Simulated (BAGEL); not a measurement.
# triplet C2H4N2O2: levels of theory compared

We compute a comparison of 3 runs (UHF/STO-3G, ROHF/6-31G*, UHF/6-31G*) of triplet C2H4N2O2. 

The calculation is run with BAGEL 1.2.2.

1 further run of the same task is left out (set aside as unsound or not needed).

### 1 The molecule

C2H4N2O2: 10 atoms, total charge 0, spin state triplet. SMILES of the parent species: `NC(=O)C(N)=O`. The coordinates come from a PBE0-D4/def2-TZVP relaxation. This is one conformer, not always the lowest. That shape belongs to the parent species and isn't relaxed for this state.

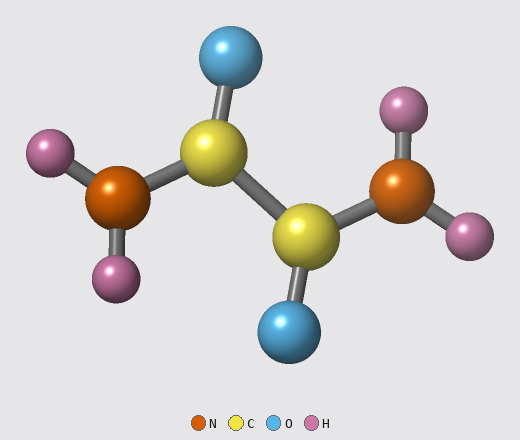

Viewed from a chosen angle; nitrogen orange, carbon yellow, oxygen blue, hydrogen pink.

### 2 The energy at UHF/STO-3G (density fitting with cc-pvqz-jkfit) (run 1)

The input, calc.json:

```json
{ "bagel" : [

{
  "title" : "molecule",
  "basis" : "sto-3g",
  "df_basis" : "cc-pvqz-jkfit",
  "angstrom" : "true",
  "geometry" : [
    { "atom" : "N", "xyz" : [      -0.153070,      -1.753170,      -0.204930 ] },
    { "atom" : "C", "xyz" : [       0.489860,      -0.586440,      -0.099470 ] },
    { "atom" : "O", "xyz" : [       1.691220,      -0.413040,      -0.146960 ] },
    { "atom" : "C", "xyz" : [      -0.489870,       0.586440,       0.099420 ] },
    { "atom" : "N", "xyz" : [       0.153080,       1.753140,       0.205140 ] },
    { "atom" : "O", "xyz" : [      -1.691240,       0.413070,       0.146690 ] },
    { "atom" : "H", "xyz" : [       0.360830,      -2.605300,      -0.338200 ] },
    { "atom" : "H", "xyz" : [      -1.158670,      -1.745250,      -0.146670 ] },
    { "atom" : "H", "xyz" : [      -0.360840,       2.605290,       0.338200 ] },
    { "atom" : "H", "xyz" : [       1.158680,       1.745240,       0.146770 ] }
  ]
},

{ "title" : "uhf", "nopen" : 2 },

{ "title" : "print", "file" : "orbitals.molden", "orbitals" : "true" }

]}
```

On the command line:

```console
BAGEL_NUM_THREADS=1 BAGEL calc.json > calc.out
```

Log:

```text
* using 1 threads per process

  ===============================================================
  ===============================================================

  *** Geometry ***

  { "atom" : "N", "xyz" : [     -0.289260,     -3.313011,     -0.387262 ] },
  { "atom" : "C", "xyz" : [      0.925701,     -1.108211,     -0.187971 ] },
  { "atom" : "O", "xyz" : [      3.195943,     -0.780532,     -0.277714 ] },
[... 6 lines of this table left out ...]
  { "atom" : "H", "xyz" : [      2.189588,      3.298026,      0.277355 ] },

  Number of auxiliary basis functions:      840

  Since a DF basis is specified, we compute 2- and 3-index integrals:
    o Being stored without compression. Storage requirement is 0.008 GB

  Number of basis functions:       34
  Number of electrons      :       46

    * METHOD: MOLECULE                             0.74

  *** Open-shell HF ***

  === Nuclear Repulsion ===
   234.5709843434

      * DIIS with orbital gradients will be used.

  === UHF iteration (sto-3g) ===
      0       -331.91152191          0.03999421           0.11
      1       -332.03488430          0.02495161           0.11
      2       -332.07330607          0.01300154           0.11
[... 25 lines of this table left out ...]
     28       -332.09051986          0.00000001           0.11
    * SCF iteration converged.

    * S^2 (UHF) is 2.0548

    * Permanent dipole moment:
           (    0.000014,    -0.000009,     0.000169) a.u.

    * METHOD: UHF                                  3.40

    * METHOD: PRINT                                0.00

  ===============================================================
```

Wall time 4.5 s (1 thread of Arm Neoverse V1, shared host).

### 3 A single-point energy at ROHF/6-31G(d) (density fitting with cc-pvqz-jkfit, spherical functions) (run 2)

The input, job.json:

```json
{ "bagel": [

{
  "title": "molecule",
  "basis": "6-31gs.json",
  "df_basis": "cc-pvqz-jkfit",
  "angstrom": "true",
  "geometry": [
    { "atom": "N", "xyz": [      -0.153070,      -1.753170,      -0.204930 ] },
    { "atom": "C", "xyz": [       0.489860,      -0.586440,      -0.099470 ] },
    { "atom": "O", "xyz": [       1.691220,      -0.413040,      -0.146960 ] },
    { "atom": "C", "xyz": [      -0.489870,       0.586440,       0.099420 ] },
    { "atom": "N", "xyz": [       0.153080,       1.753140,       0.205140 ] },
    { "atom": "O", "xyz": [      -1.691240,       0.413070,       0.146690 ] },
    { "atom": "H", "xyz": [       0.360830,      -2.605300,      -0.338200 ] },
    { "atom": "H", "xyz": [      -1.158670,      -1.745250,      -0.146670 ] },
    { "atom": "H", "xyz": [      -0.360840,       2.605290,       0.338200 ] },
    { "atom": "H", "xyz": [       1.158680,       1.745240,       0.146770 ] }
  ]
},

{ "title": "rohf", "nopen": 2 },

{ "title": "print", "file": "orbitals.molden", "orbitals": "true" }

]}
```

The basis set 6-31G* is read from a file made from the Basis Set Exchange's data (not shown).

On the command line:

```console
BAGEL_NUM_THREADS=1 BAGEL job.json > job.out
```

Log:

```text
* using 1 threads per process

  ===============================================================
  ===============================================================

  *** Geometry ***

  { "atom" : "N", "xyz" : [     -0.289260,     -3.313011,     -0.387262 ] },
  { "atom" : "C", "xyz" : [      0.925701,     -1.108211,     -0.187971 ] },
  { "atom" : "O", "xyz" : [      3.195943,     -0.780532,     -0.277714 ] },
[... 6 lines of this table left out ...]
  { "atom" : "H", "xyz" : [      2.189588,      3.298026,      0.277355 ] },

  Number of auxiliary basis functions:      840

  Since a DF basis is specified, we compute 2- and 3-index integrals:
    o Being stored without compression. Storage requirement is 0.057 GB

  Number of basis functions:       92
  Number of electrons      :       46

    * METHOD: MOLECULE                             0.88

  *** Open-shell HF ***

  === Nuclear Repulsion ===
   234.5709843434

      * DIIS with orbital gradients will be used.

  === ROHF iteration (6-31gs.json) ===
      0       -336.21071884          0.04252948           0.34
      1       -336.40782482          0.03061790           0.34
      2       -336.46103398          0.02279793           0.34
[... 34 lines of this table left out ...]
     37       -336.53319373          0.00000001           0.34
    * SCF iteration converged.

    * S^2 (ROHF) is 2.0000

    * Permanent dipole moment:
           (    0.000018,    -0.000004,     0.000084) a.u.

    * METHOD: ROHF                                13.25

    * METHOD: PRINT                                0.02

  ===============================================================
```

Wall time 14 s (1 thread of Arm Neoverse V1, shared host); peak memory 0.2 GiB.

### 4 The energy at UHF/6-31G(d) (density fitting with cc-pvqz-jkfit, spherical functions) (run 3)

The input, hf.json:

```json
{ "bagel" : [

{
  "title" : "molecule",
  "basis" : "6-31gs.json",
  "df_basis" : "cc-pvqz-jkfit",
  "angstrom" : true,
  "geometry" : [
    { "atom" : "N", "xyz" : [   -0.153070,   -1.753170,   -0.204930 ] },
    { "atom" : "C", "xyz" : [    0.489860,   -0.586440,   -0.099470 ] },
    { "atom" : "O", "xyz" : [    1.691220,   -0.413040,   -0.146960 ] },
    { "atom" : "C", "xyz" : [   -0.489870,    0.586440,    0.099420 ] },
    { "atom" : "N", "xyz" : [    0.153080,    1.753140,    0.205140 ] },
    { "atom" : "O", "xyz" : [   -1.691240,    0.413070,    0.146690 ] },
    { "atom" : "H", "xyz" : [    0.360830,   -2.605300,   -0.338200 ] },
    { "atom" : "H", "xyz" : [   -1.158670,   -1.745250,   -0.146670 ] },
    { "atom" : "H", "xyz" : [   -0.360840,    2.605290,    0.338200 ] },
    { "atom" : "H", "xyz" : [    1.158680,    1.745240,    0.146770 ] }
  ]
},
{
  "title" : "uhf",
  "nopen" : 2
},
{
  "title" : "print",
  "file" : "orbitals.molden",
  "orbitals" : true
}

]}
```

The basis set 6-31G* is read from a file made from the Basis Set Exchange's data (not shown).

On the command line:

```console
BAGEL_NUM_THREADS=1 BAGEL hf.json > hf.out
```

Log:

```text
* using 1 threads per process

  ===============================================================
  ===============================================================

  *** Geometry ***

  { "atom" : "N", "xyz" : [     -0.289260,     -3.313011,     -0.387262 ] },
  { "atom" : "C", "xyz" : [      0.925701,     -1.108211,     -0.187971 ] },
  { "atom" : "O", "xyz" : [      3.195943,     -0.780532,     -0.277714 ] },
[... 6 lines of this table left out ...]
  { "atom" : "H", "xyz" : [      2.189588,      3.298026,      0.277355 ] },

  Number of auxiliary basis functions:      840

  Since a DF basis is specified, we compute 2- and 3-index integrals:
    o Being stored without compression. Storage requirement is 0.057 GB

  Number of basis functions:       92
  Number of electrons      :       46

    * METHOD: MOLECULE                             0.88

  *** Open-shell HF ***

  === Nuclear Repulsion ===
   234.5709843434

      * DIIS with orbital gradients will be used.

  === UHF iteration (6-31gs.json) ===
      0       -336.21071884          0.04252948           0.34
      1       -336.42083925          0.03023135           0.34
      2       -336.48162601          0.02184957           0.34
[... 29 lines of this table left out ...]
     32       -336.55121545          0.00000001           0.34
    * SCF iteration converged.

    * S^2 (UHF) is 2.0578

    * Permanent dipole moment:
           (    0.000017,    -0.000002,     0.000094) a.u.

    * METHOD: UHF                                 11.52

    * METHOD: PRINT                                0.02

  ===============================================================
```

It took 13 s on 1 thread of Arm Neoverse V1, shared host; peak memory 0.2 GiB.

### 5 The series

```tsv
run	level	energy (Eh)	dipole moment (D)	⟨S²⟩	wall time
1	UHF/STO-3G (density fitting with cc-pvqz-jkfit)	-332.090520	0.00	2.055	4.5 s
2	ROHF/6-31G* (density fitting with cc-pvqz-jkfit, spherical functions)	-336.533194	0.00	2.000	14 s
3	UHF/6-31G* (density fitting with cc-pvqz-jkfit, spherical functions)	-336.551215	0.00	2.058	13 s
```

### 6 What came out

| quantity | value |
| --- | --- |
| run 3: total energy | -336.55122 Eh |
| run 3: dipole moment | 0.00 D |
| run 3: ⟨S²⟩ | 2.058 |

**Reading.** In run 1 the basis is minimal, so the values are rough. All runs together took 32 s, the longest 14 s.
